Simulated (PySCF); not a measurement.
# GaO (charge −1): what the fields show

```yaml
atoms:
  - { symbol: Ga, position_ang: [0.0000, 0.0000, -0.3230] }
  - { symbol: O, position_ang: [0.0000, 0.0000, 1.3920] }
```

Theory: PBE0/def2-TZVPPD, non-relativistic Hamiltonian with scalar-relativistic core potentials where named, at a bond length of 1.715 Å (PySCF 2.14.0).

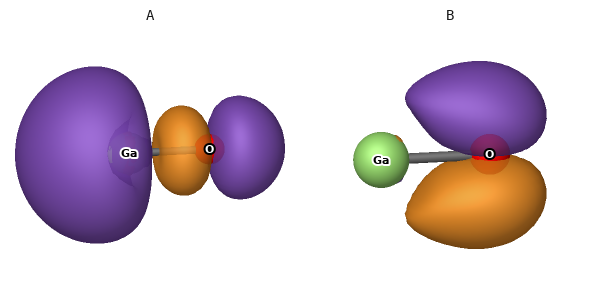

Figure 1. Two frontier orbitals, each drawn at the value that holds 80 % of its norm (orange and purple are the two phases), in no order; of a degenerate pair one member is drawn.

Q: Label each orbital by symmetry, say whether it is occupied, and order them by energy.

A: Orbital B: π, occupied, −1.31 eV; mainly on O (85 %).
Orbital A: σ, occupied, −0.57 eV; shared between the atoms (Ga 65 %, O 35 %).

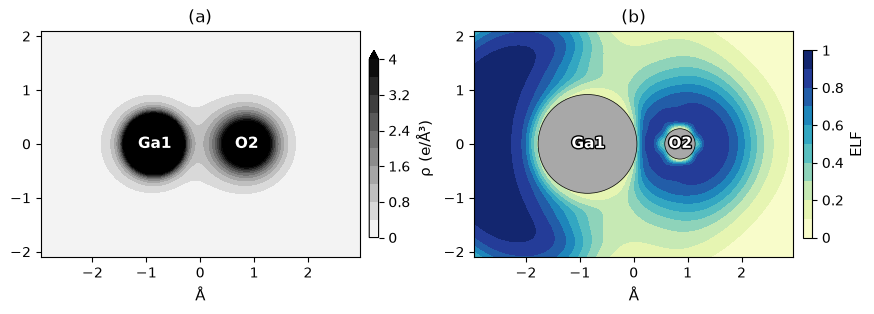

Figure 2. (a) total electron density; (b) electron localisation function on a plane that holds the molecular axis. Grey discs cover the atomic cores in the ELF map.

Q: What do the fields say about this system?

A: The plane passes through Ga and O nuclei. Ga–O (1.71 Å): ρ is about 1.1 e/Å³ halfway; the ELF peaks at about 0.85 in the valence shell of O, 0.6 Å from its nucleus, and is about 0.20 at the midpoint. The ELF also peaks beside O2, away from the bonds: lone-pair regions.

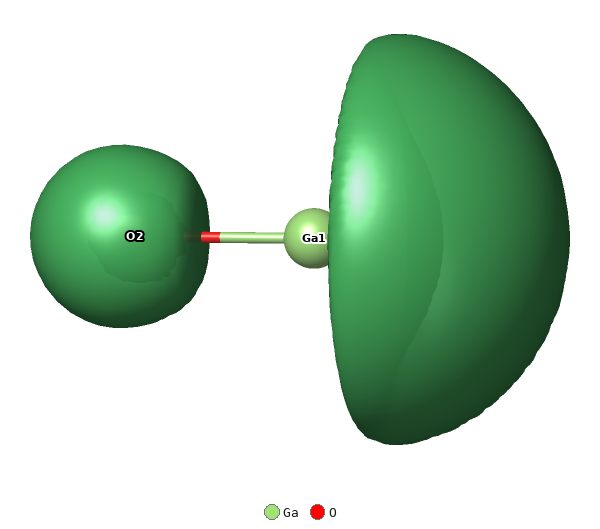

Figure 3. Isosurface of the ELF at 0.75 (green), seen from one side. Only the valence region is drawn (cores and ρ < 0.01 e/Å³ removed).

Q: Identify the bonds, lone pairs and shells in this picture.

A: At this value the surface marks out one lobe on Ga, pointing away from the bonds (lone pairs) and one region wrapped around O (its valence shell).
